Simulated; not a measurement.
# Cr(110) + 2 layers Fe(110) / 4.0 Å vacuum / Cr(110) under bias

Aim: the current through Cr(110) + 2 layers Fe(110) / 4.0 Å vacuum / Cr(110) against voltage, with the density solved under bias.

Method: plane-wave DFT, PBE, PAW files, collinear spin; density and current solved under bias between two reservoirs (Landauer), atoms on ideal sites; PAW set soft_1.

## (1) Starting point

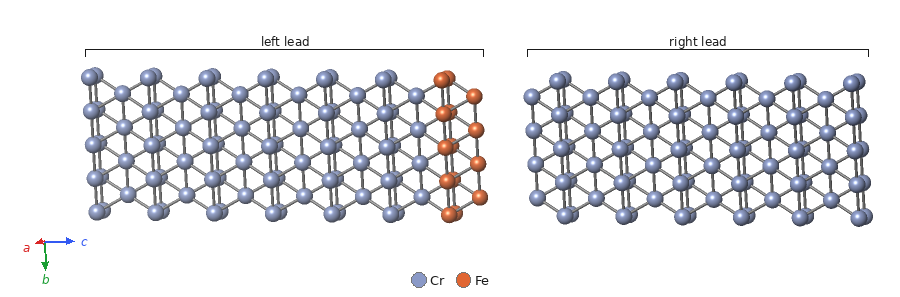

The cell as given, from the side, with the c axis across the page (chromium light blue, iron orange). 1×4×1 cells are drawn. Some periodic images of atoms are drawn too.

The cell holds 26 atoms: 24 Cr and 2 Fe. Its edges and angles: a = 2.498 Å, b = 2.498 Å, c = 66.886 Å, α = 90.0°, β = 90.0°, γ = 109.5°. It derives from Cr and Fe. Regions: left lead, 14 atoms (12 Cr and 2 Fe); right lead, 12 atoms (12 Cr). Vacuum lies along c.

## (2) Under bias

The density is solved on a 8×8 mesh with one point along the slab's normal, since vacuum closes the cell; the transmission takes a finer 18×18 mesh, because tunnelling weighs small parts of the zone. The current is taken at 300 K, and the energy step of 0.036 eV resolves that Fermi function; the density is filled with the wider smearing of 0.1 eV, which the coarser mesh needs. The outer part of each lead acts as a reservoir. Both signs of the bias are run because the two electrodes differ.

d

input.yaml reads:

```yaml
crystal:
  lattice:
    - [1.44195, -2.0392252463, 0.0]
    - [1.44195, 2.0392252463, 0.0]
    - [0.0, 0.0, 66.8863728309]
  atoms:
    - { symbol: Cr, position: [0.0, 0.0, 0.1046550994] }
    - { symbol: Cr, position: [0.5, 0.5, 0.1351430024] }
    - { symbol: Cr, position: [0.0, 0.0, 0.1656309054] }
    - { symbol: Cr, position: [0.5, 0.5, 0.1961188084] }
    - { symbol: Cr, position: [0.0, 0.0, 0.2266067114] }
    - { symbol: Cr, position: [0.5, 0.5, 0.2570946144] }
    - { symbol: Cr, position: [0.0, 0.0, 0.2875825174] }
    - { symbol: Cr, position: [0.5, 0.5, 0.3180704204] }
    - { symbol: Cr, position: [0.0, 0.0, 0.3485583234] }
    - { symbol: Cr, position: [0.5, 0.5, 0.3790462264] }
    - { symbol: Cr, position: [0.0, 0.0, 0.4095341293] }
    - { symbol: Cr, position: [0.5, 0.5, 0.4400220323] }
    - { symbol: Fe, position: [0.0, 0.0, 0.4702356738], spin: 3.0 }
    - { symbol: Fe, position: [0.5, 0.5, 0.5001750537], spin: 3.0 }
    - { symbol: Cr, position: [0.5, 0.5, 0.5599779677] }
    - { symbol: Cr, position: [0.0, 0.0, 0.5904658707] }
    - { symbol: Cr, position: [0.5, 0.5, 0.6209537736] }
    - { symbol: Cr, position: [0.0, 0.0, 0.6514416766] }
    - { symbol: Cr, position: [0.5, 0.5, 0.6819295796] }
    - { symbol: Cr, position: [0.0, 0.0, 0.7124174826] }
    - { symbol: Cr, position: [0.5, 0.5, 0.7429053856] }
    - { symbol: Cr, position: [0.0, 0.0, 0.7733932886] }
    - { symbol: Cr, position: [0.5, 0.5, 0.8038811916] }
    - { symbol: Cr, position: [0.0, 0.0, 0.8343690946] }
    - { symbol: Cr, position: [0.5, 0.5, 0.8648569976] }
    - { symbol: Cr, position: [0.0, 0.0, 0.8953449006] }
magnetization:
  spin_polarized: true
kpoints:
  mp_grid: { grid: [8, 8, 1] }
hamiltonian:
  xc: pbe
  pseudopotentials: { kind: paw, paw: { folder: soft_1 } }
scf:
  occupations: { method: fermi_dirac, width: 0.1 }
  max_iter: 80
output:
  current_voltage:
    leads: [[5, 7], [19, 21]]
    bias: [0.5, -0.5, 1.0, -1.0]
    kmesh: [18, 18]
    de: 0.036
    electrode_ends: [13, 14]
  write_potential: true
  write_density: true
  volumetric_format: npy
  elf: true
```

Launch:

```sh
> dft run input.yaml --threads 8 --pin off --max-ram 15360MiB --backend cpu --events-out ev --progress --plain --runs-dir out
```

Numbers of over 12 decimals in the logs are rounded to 6 here.

Output:

```text
Engine: dft, aarch64-unknown-linux-gnu
Pseudopotentials: kind: paw
Pseudopotential: Cr, paw, valence charge 14, recommended cutoff 420 eV (normal), soft_1/Cr.paw
Pseudopotential: Fe, paw, valence charge 16, recommended cutoff 420 eV (normal), soft_1/Fe.paw
Functional definition: PBE
  parameter kappa = 0.804
  parameter beta = 0.066725
  exchange = pbe_x(kappa = kappa, mu = beta*pi^2/3)
  correlation = pbe_c(beta = beta)
Crystal: 26 atoms, lattice volume = 393.354 Å³
Basis set: ecut = 420 eV, 7641 PW (Γ)
Bands: 225, of which v1, the nominal top of the filled ones, is band 184 counted from 1 (183 counted from 0)
Symmetry: 4 space group operations
Space group: Cmm2 (ITA 35), of the structure as read, at distance tolerance 7.3e-5 Å
Magnetic group: BNS 35.165 (UNI 263), of the structure as read, at distance tolerance 7.3e-5 Å
k-points: 21 of 64
Non-local potential: Cr, projectors of the file, l = 0: 3, l = 1: 2, l = 2: 3, l = 3: 1
Non-local potential: Fe, projectors of the file, l = 0: 3, l = 1: 2, l = 2: 3, l = 3: 1
PAW form: soft (Blöchl's): semilocal exchange-correlation on the pseudo side does not see the compensation charge
PAW one-centre angular grid: Cr, 590 points (default); XC on 64 Gauss nodes
PAW one-centre angular grid: Fe, 590 points (default); XC on 64 Gauss nodes
Initial density: superposition of atomic densities (neutral atoms: chi_scale 0, normalization atom)
Starting moments: Σ|m| = 6 μB on 2 of 26 sites
Initial wavefunctions: pseudopotential atomic-orbital guess
Functional: x = pbe(κ = 0.804, μ = 0.219515), c = pbe(β = 0.066725)
SCF iter   1: F=—  HF=-90069.239628 eV  |F-HF|=—  |Δ(HF+E_count)|=         —  Δρ=1.05e-1 (↑1.05e-1 ↓1.04e-1)  dr2=2.22e2  dr2_m=5.87e-1  M=4.739 μB ∫|m|=5.067 μB  β_m=0.30  ethr=3.10e-3  ⟨swp⟩=6.9  Hψ=36379  notcnv=0
Mixer restart at iter 1: flushing history
preconditioner: auto → LDOS  [metal: Δε(μ)=0.006 eV  Ē_g=4.248 eV  σ=0.100 eV  W_gap=0.01  n_scr=92 (ndim 8)  ℏωp=23.7 eV  f_vac=0.176  D(μ)=15.90/eV (n_scr^D=92)]
spin=Collinear: LDOS preconditioning applied to the charge; magnetization (m = ρ↑ − ρ↓) channel mixes plain (no charge-response kernel on spin).
SCF iter   2: F=—  HF=-90024.393748 eV  |F-HF|=—  |Δ(HF+E_count)|=    4.48e1  Δρ=2.82e-2 (↑2.73e-2 ↓2.82e-2)  dr2=1.64e1  dr2_m=1.28e-1  M=4.851 μB ∫|m|=5.291 μB  β_m=0.34  ethr=3.10e-3  ⟨swp⟩=3.3  Hψ=25056  notcnv=0
SCF iter   3: F=—  HF=-90022.061432 eV  |F-HF|=—  |Δ(HF+E_count)|=    2.33e0  Δρ=1.26e-2 (↑1.20e-2 ↓1.26e-2)  dr2=1.15e0  dr2_m=7.09e-2  M=4.743 μB ∫|m|=5.276 μB  β_m=0.54  ethr=3.10e-3  ⟨swp⟩=2.2  Hψ=15746  notcnv=0
[...]
SCF converged after 37 iterations
Magnetization: 4.6590 μB (186.3295 up, 181.6705 down)
Absolute magnetization: 5.4696 μB (∫|ρ↑−ρ↓|, with the PAW one-centre terms)
Spin contamination: 1.1178 ħ² per cell (⟨S²⟩ above its minimum at these occupations)
Per-site moments (μB) at R_I (Å): [(-0.000215609, 1.030231), (0.000552985, 1.030231), (-0.000604339, 1.030231), (0.00010446, 1.030231), (-7.664153615575407e-5, 1.030231), (-9.285708928836721e-5, 1.030231), (-0.000619965, 1.030231), (0.000316068, 1.030231), (-0.00339941, 1.030231), (-0.013818, 1.030231), (0.035894, 1.030231), (-0.213402, 1.024062), (2.189190, 1.017912), (2.687878, 1.017912), (0.036373, 1.030231), (-0. [...]
Free energy (F): -90022.290738 eV
Harris-Foulkes:  -90022.290738 eV  (|F-HF|=2.88e-8)
Internal energy: -90021.581930 eV  (E = F + TS)
E sigma→0 (E₀):  -90021.936334 eV
Entropy (-TS):   -0.708808 eV (-27.262 meV/atom)
Fermi energy:    13.715332 eV
--- Per-component energies (eV) ---
  E_band       = -5933.410555
  E_kinetic    = 7902.792080
  E_local      = -710513.870303  (includes V_loc(G=0)·N_el)
  E_nonlocal   = 1586.689650
  E_hartree    = 353014.065188
  E_xc         = -2999.901315
  E_vxc        = -3820.564144  (∫ρ·V_xc dr)
  E_paw        = -32004.098538  (= ΣΔE_a)
  E_vpaw       = -7116.659535  (= ΣTr[D̂ρ^β])
  E_aug_tail   = 0.018872  (compensation charges beyond the density's cutoff)
  E_ewald      = 292992.722436
  E_smearing   = -0.708808  (= −TS)
  E_closure    = 0.000000  (closes the sum)
  Σ components = -90022.290738   (vs F -90022.290738, Δ=0.00e0)
--- Band table (eV; the first three rows and the last of 42) ---
  k-point 0 ↑: bands = [... 180 lower, 12.9395, 12.9514, 12.9540, 13.0621, 13.0934, 13.2029, 13.2787, 13.3153, ... 37 higher]
  k-point 1 ↑: bands = [... 180 lower, 12.8715, 12.9835, 13.1064, 13.1523, 13.1690, 13.2019, 13.2635, 13.2860, ... 37 higher]
  k-point 2 ↑: bands = [... 180 lower, 12.5581, 12.5694, 12.5840, 12.7116, 12.7122, 12.7629, 12.9349, 13.9322, ... 37 higher]
  k-point 20 ↓: bands = [... 180 lower, 14.4753, 14.5340, 14.6204, 14.6332, 14.6556, 14.6781, 14.6832, 14.7644, ... 37 higher]
--- Current–voltage curve ---
  leads      : [5, 7] from 7.00 to 29.43 and [19, 21] from 37.45 to 59.89 Å, reservoirs outside 21.27 and 45.61
  electrodes : end at 33.45 and 37.45 Å
  density    : 472 bands, filled at a thermal energy of 1.000e-1 eV; current at 300 K
  bias (V)   current (A)   every other point   every other energy   edges, levels   drop (V)   electrons moved   misfit (meV)   iterations
        +0      0.0000e0            0.0000e0             0.0000e0        0.0000e0     +0.000            0.00e0           50.6   9
      +0.5     3.3817e-6           2.9396e-6            3.3748e-6       2.0138e-8     +0.439           3.77e-3           29.5   18
      -0.5    -3.7477e-6          -3.1755e-6           -3.7451e-6       1.7016e-8     -0.438          -2.49e-3           86.8   14
        +1     5.1060e-6           4.4690e-6            5.1098e-6       3.0843e-7     +0.896           9.02e-3           42.4   16
        -1    -6.5224e-6          -5.2944e-6           -6.5097e-6       9.4195e-8     -0.890          -6.73e-3          123.9   16
  At 0 V the conductance is 1.1107e-5 S, 1.8886e14 S/m².
```

Elapsed: 59 min, on 8 threads of Arm Neoverse V2, shared host; peak memory 11 GiB.

Numbers from this step:

- free energy: -90022.2907 eV
- energy at zero smearing: -90021.9363 eV
- Fermi energy: 13.72 eV
- total moment: 4.659 μB
- absolute moment: 5.470 μB
- conductance at 0 V: 1.89e14 S/m²
- conductance at zero bias: 0.1433 G₀
- current at 0.5 V: 3.38e-6 A
- voltage drop at 0.5 V: 0.4390 V
- current at -0.5 V: -3.75e-6 A
- voltage drop at -0.5 V: -0.4383 V
- current at 1 V: 5.11e-6 A
- voltage drop at 1 V: 0.8958 V
- current at -1 V: -6.52e-6 A
- voltage drop at -1 V: -0.8898 V
- cell area: 5.881 Å²

Cell area 5.881 Å². Table of current through one cell by bias:

```tsv
bias (V)	I (μA)	current ampere up (μA)	current_ampere down (μA)
-1.000	-6.52	-3.16	-3.36
-0.500	-3.75	-1.89	-1.85
0.000	0	0	0
0.500	3.38	1.88	1.50
1.000	5.11	2.64	2.47
```

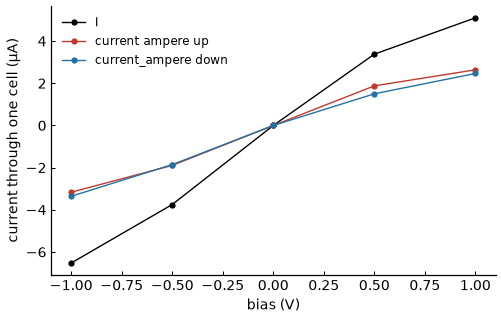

Current through one cell, plotted against bias.

Curves for up to five of the biases; the window between the two Fermi levels is ±V/2. Table of transmission per spin, zone mean, spin up by energy, zero at the mean Fermi level; read off at these points:

```tsv
energy (eV)	0 V	0.5 V	-0.5 V	1 V	-1 V
-0.60	-	-	-	0.0596	0.121
-0.43	-	0.0530	0.0497	0.0812	0.138
-0.40	-	0.0584	0.0658	0.0709	0.132
-0.20	0.108	0.0770	0.0760	0.0454	0.0583
0.00	0.143	0.0748	0.0854	0.0621	0.0624
0.14	0.151	0.114	0.110	0.0546	0.0611
0.20	0.135	0.130	0.129	0.0578	0.0567
0.29	-	0.133	0.139	0.103	0.0848
0.40	-	0.124	0.129	0.0932	0.101
0.50	-	0.197	0.166	0.0814	0.0848
0.60	-	-	-	0.0863	0.0867
```

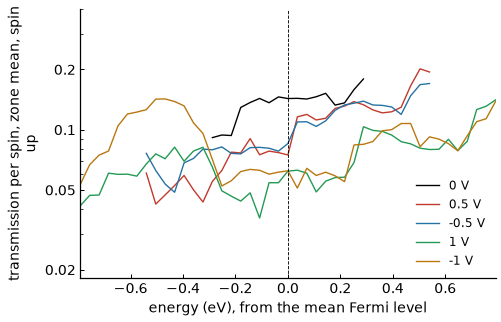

Transmission per spin, zone mean, spin up, plotted against energy.

Curves for up to five of the biases; the window between the two Fermi levels is ±V/2. The transmission per spin, zone mean, spin down by energy, zero at the mean Fermi level; read off at these points:

```tsv
energy (eV)	0 V	0.5 V	-0.5 V	1 V	-1 V
-0.70	-	-	-	0.0475	0.0805
-0.60	-	-	-	0.0418	0.111
-0.50	-	0.0722	0.0824	0.0541	0.139
-0.43	-	0.0434	0.0912	0.0664	0.126
-0.40	-	0.0462	0.0859	0.0655	0.116
-0.30	-	0.0485	0.0999	0.0448	0.0572
-0.22	0.0877	0.0494	0.104	0.0359	0.0435
-0.20	0.0976	0.0510	0.0899	0.0401	0.0434
-0.10	0.122	0.0569	0.0694	0.0410	0.0563
0.00	0.140	0.0608	0.0781	0.0528	0.0640
0.04	0.158	0.0835	0.0937	0.0400	0.0601
0.10	0.140	0.0884	0.105	0.0470	0.0737
0.20	0.128	0.119	0.130	0.0719	0.0851
0.29	-	0.128	0.150	0.118	0.111
0.30	-	0.129	0.155	0.117	0.112
0.40	-	0.122	0.167	0.0861	0.126
0.50	-	0.174	0.231	0.0775	0.111
0.60	-	-	-	0.0844	0.146
0.70	-	-	-	0.129	0.188
```

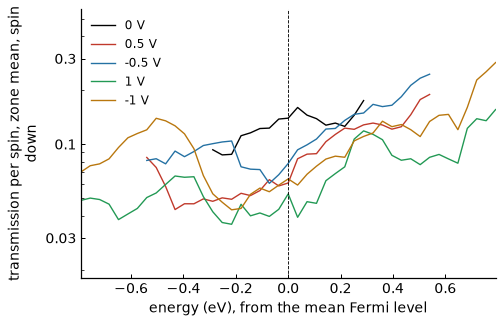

Transmission per spin, zone mean, spin down, plotted against energy.

Table of open channels of the leads at 0 V, zone mean by energy, zero at the Fermi level:

```tsv
energy (eV)	channels left up	channels_left down	channels right up	channels_right down
-0.288	0.809	0.809	0.784	0.784
-0.252	0.747	0.747	0.747	0.747
-0.216	0.747	0.747	0.784	0.784
-0.180	0.809	0.809	0.809	0.809
-0.144	0.809	0.809	0.815	0.815
-0.108	0.778	0.778	0.778	0.778
-0.072	0.802	0.802	0.821	0.821
-0.036	0.889	0.889	0.889	0.889
0.000	0.932	0.932	0.907	0.907
0.036	0.932	0.932	0.932	0.932
0.072	0.895	0.895	0.907	0.907
0.108	0.907	0.907	0.907	0.907
0.144	0.870	0.870	0.846	0.846
0.180	0.809	0.809	0.809	0.809
0.216	0.827	0.827	0.864	0.864
0.252	0.975	1	1.07	1.07
0.288	1.07	1.07	1.10	1.10
```

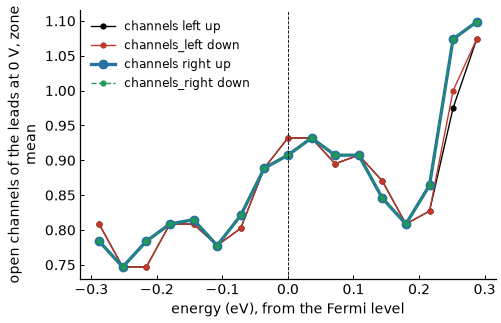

Open channels of the leads at 0 V, zone mean, plotted against energy.

Table of Hartree potential energy less that at 0 V, planar mean by z:

```tsv
z (Å)	0.5 V (eV)	-0.5 V (eV)	1 V (eV)	-1 V (eV)
0	-0.0143	0.0125	-0.0232	0.0307
5	0.223	-0.223	0.451	-0.441
10	0.237	-0.235	0.478	-0.466
15	0.228	-0.227	0.465	-0.452
20	0.210	-0.212	0.433	-0.425
25	0.197	-0.204	0.415	-0.411
30	0.183	-0.184	0.365	-0.378
35	0.0180	-0.0302	0.0408	-0.100
40	-0.198	0.193	-0.411	0.396
45	-0.233	0.228	-0.465	0.465
50	-0.246	0.246	-0.491	0.501
55	-0.259	0.260	-0.515	0.525
60	-0.262	0.264	-0.521	0.532
65	-0.108	0.106	-0.209	0.217
```

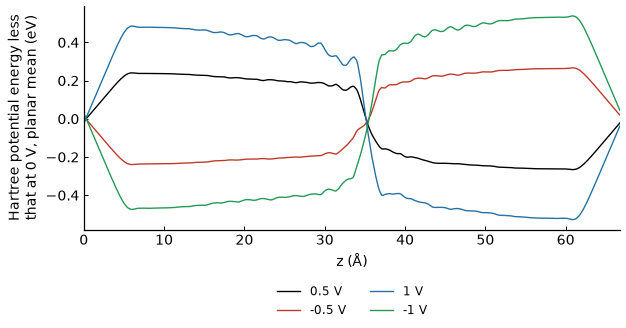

Hartree potential energy less that at 0 V, planar mean against z.

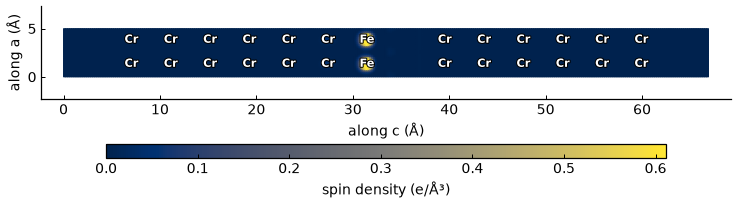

Spin density in the ca plane at fractional y = 0.000, with atoms of Cr and Fe within 0.2 Å of it. The map starts off the cell's origin, so that atoms lie inside it.

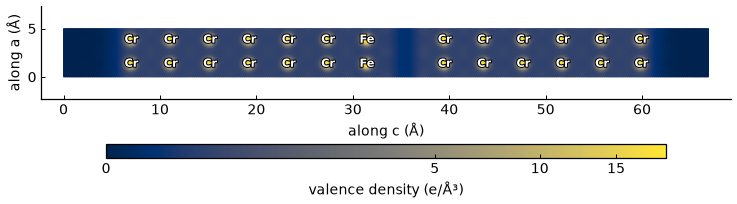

Valence density in the ca plane at fractional y = 0.000, with atoms of Cr and Fe within 0.2 Å of it. It is the smooth field of the valence electrons, not physical close to the nuclei. The map starts off the cell's origin, so that atoms lie inside it. The colour scale is stretched toward low values.

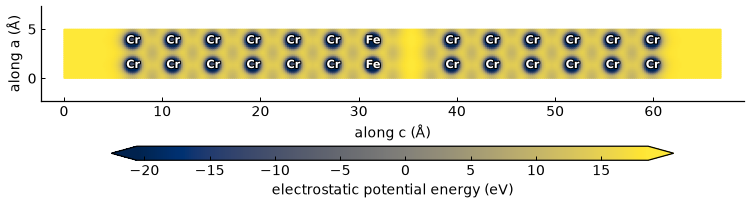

Electrostatic potential energy in the ca plane at fractional y = 0.000, with atoms of Cr and Fe within 0.2 Å of it. With pseudopotentials it is smooth inside the atoms' cores, unlike the true potential. The map starts off the cell's origin, so that atoms lie inside it.

The biased cycles converged, and the potential of a lead differs from one period to the next by at most 124 meV, more than the few hundredths of an eV wanted.

By hand: at 1 V the transmission averages 0.0656 per spin between −V/2 and V/2, so I ≈ G0 T V = 7.748×10⁻⁵ S × 0.0656 × 1 V = 5.1e-6 A, against 5.1e-6 A from the program's sum.

## (3) Slope of the curve

.

This step: plane-wave DFT, PBE, PAW files, collinear spin; density and current solved under bias between two reservoirs (Landauer), differences of the sweep; PAW set soft_1.

The dI/dV by differences by bias:

```tsv
bias (V)	dI/dV by differences (G0 a cell)
-0.750	0.0716
-0.250	0.0967
0.250	0.0873
0.750	0.0445
```

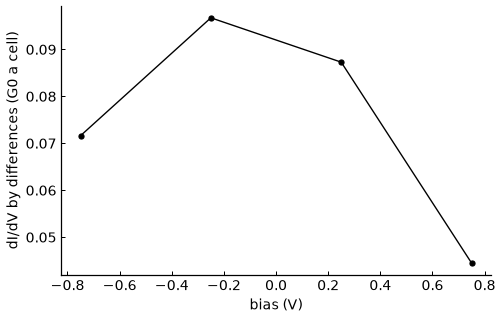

dI/dV by differences against bias.

Rectification, by row:

```tsv
|V| (V)	I(+V) / |I(-V)|
0.5	0.9024
1	0.7828
```

## (4) Summary of results

```
conductance at 0 V        : 1.9e14 S/m²
current density at -1 V   : -1.11e14 A/m²
current density at -0.5 V : -6.37e13 A/m²
current density at 0.5 V  : 5.75e13 A/m²
current density at 1 V    : 8.68e13 A/m²
voltage drop at 1 V       : 0.896 V
```

What this shows: The junction passes 8.7e13 A/m² at 1 V and has a conductance of 1.9e14 S/m² at 0 V. With 0.14 G0 per surface cell the junction lies between tunnelling and contact. 89.6 % of the bias falls between the cuts in the two leads at 1 V, the rest at the reservoirs. From 0.5 to 1 V in size, I/V changes by a factor of 0.75 on the positive branch (sublinear) and 0.87 on the negative one (near linear). The conductance at 0 V is 1.6 times I/V at 0.5 V: the 0 V transmission averaged over ±0.25 eV is 0.13; the step from there to 0.087 is the change of the transmission under bias. At ±1 V the current is 1.3 times larger when the upper lead has the higher Fermi level, and the half mesh gives the same sense (1.2). The leads' potential fails to repeat by up to 124 meV, more than the few hundredths of an eV wanted. On every other k-point the current differs by up to 19 % (at -1 V), so the mesh isn't converged. One magnetic start was tried, and the two spins conduct in parallel without mixing. Fe(110) is stretched by 0.61 % in plane to fit Cr(110), at its own atomic volume.

[Logs are printed without paths, hosts, clocks, repeated set-up lines and the standing remarks that a program may print on its own settings, such as how far it seeks lower states.]

[Hosts, paths, dates, database ids (printed as entryN), source tags and the programs' standing remarks are cut or masked in the printed files.]
